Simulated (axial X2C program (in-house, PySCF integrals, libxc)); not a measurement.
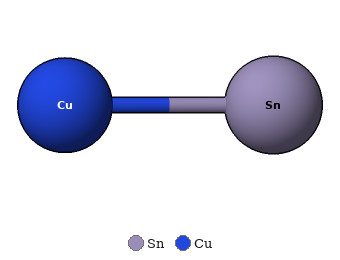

Figure 1. The molecule at the reference distance of 2.465 Å.

# Run report: SnCu, relativistic diatomic calculation

System: SnCu, single determinant with Ω = 3/2 (not the lowest found). The distance is the PBE0 minimum at charge 0.
Method: expectation values, HF and Kohn-Sham, two-component X2C with atomic mean-field Coulomb and Gaunt terms, Sn dyall-cv3z, Cu dyall-cv3z (cores contracted) (axial X2C program (in-house, PySCF integrals, libxc)).

### Input file
```
{"zs": [50, 29], "q": 0, "bas": ["dyall-cv3z", "dyall-cv3z"], "r0": 2.52, "levels": ["PBE0", "HF", "B3LYP", "r2SCAN", "BP86"], "nst": 3}
```

The line is the task of a batch: nuclear charges, charge, bases, the levels to run, a first guess of the distance and further settings. This report covers the levels named above. The log is that of the reference distance.

Launched within a batch (the task file carries these settings):
```bash
python <driver script> task.json out
```

### Log
```
two-component X2C + atomic mean field  PBE0
basis functions 234  fitting functions 1235  grid points 5801
iter        total energy     max residual
   1      -7827.086820425     2.07e+00
   2      -7827.766920242     2.41e-02
   3      -7827.749860961     7.72e-02
   4      -7827.769902095     6.79e-03
   5      -7827.770953015     4.04e-03
   6      -7827.771019531     3.99e-04
   7      -7827.771020931     1.07e-04
   8      -7827.771021246     2.10e-05
   9      -7827.771021262     3.13e-05
  10      -7827.771021270     3.84e-06
  11      -7827.771021273     2.11e-06
  12      -7827.771021274     1.47e-06
converged
one-electron -11411.38215458  Coulomb 3510.40385798  exact exchange -57.54324552  xc functional -176.50228371  nuclear repulsion 311.28071231  atomic mean-field constant -4.02790774
```

### Expectation values by level of theory

```csv
quantity,PBE0,HF,B3LYP,r2SCAN,BP86
effective field for an electron dipole moment (GV/cm),1.68,−0.0592,1.02,1.58,0.778
field gradient at the first nucleus (a.u.),−4.89,−0.379,−4.60,−4.25,−3.94
field gradient at the second nucleus (a.u.),0.430,−0.0723,0.531,0.643,0.772
"A∥/gI, first nucleus (MHz)",190,−357,266,87.9,206
"A∥/gI, second nucleus (MHz)",−19.4,517,−0.691,−11.2,−7.37
```

Each column comes from one determinant, in a basis with contracted cores. The levels disagree widely: the effective field runs from −0.0592 to 1.68 GV/cm, A∥/gI at the first nucleus runs from −357 to 266 MHz, A∥/gI at the second nucleus runs from −19.4 to 517 MHz, the field gradient at the first nucleus runs from −4.89 to −0.379 a.u. and the field gradient at the second nucleus runs from −0.0723 to 0.772 a.u. They may not all have settled in the same state, and these values aren't reliable properties of the molecule.

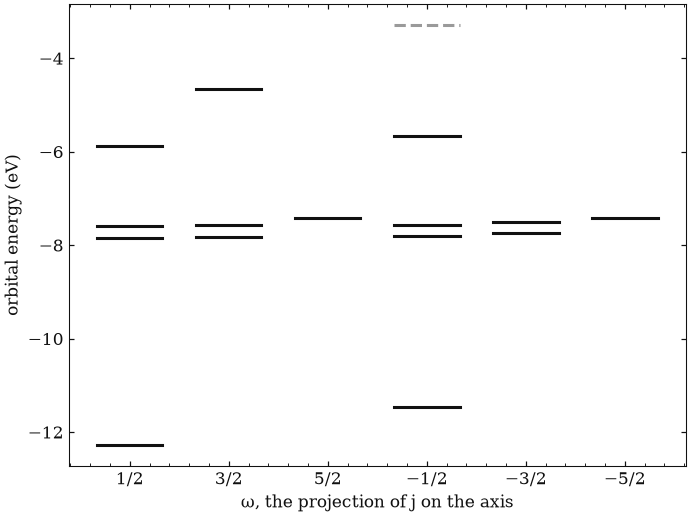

Figure 2. Orbital energies (PBE0) near the frontier at 2.46 Å, filled (solid) and empty (dashed). The highest filled spinor (3/2; 84 % Sn p, 10 % Cu p) lies at −4.65 eV, the lowest empty one (−1/2; 82 % Sn p, 11 % Cu p) at −3.28 eV.

### Key numbers

| quantity | value |
| --- | --- |
| outcome | converged; the levels of theory disagree widely |
| hardware | 1 thread of Arm Neoverse V2, 24 GiB of memory available, shared host |
| wall time | 7 s |
| peak memory | 0.51 GiB |
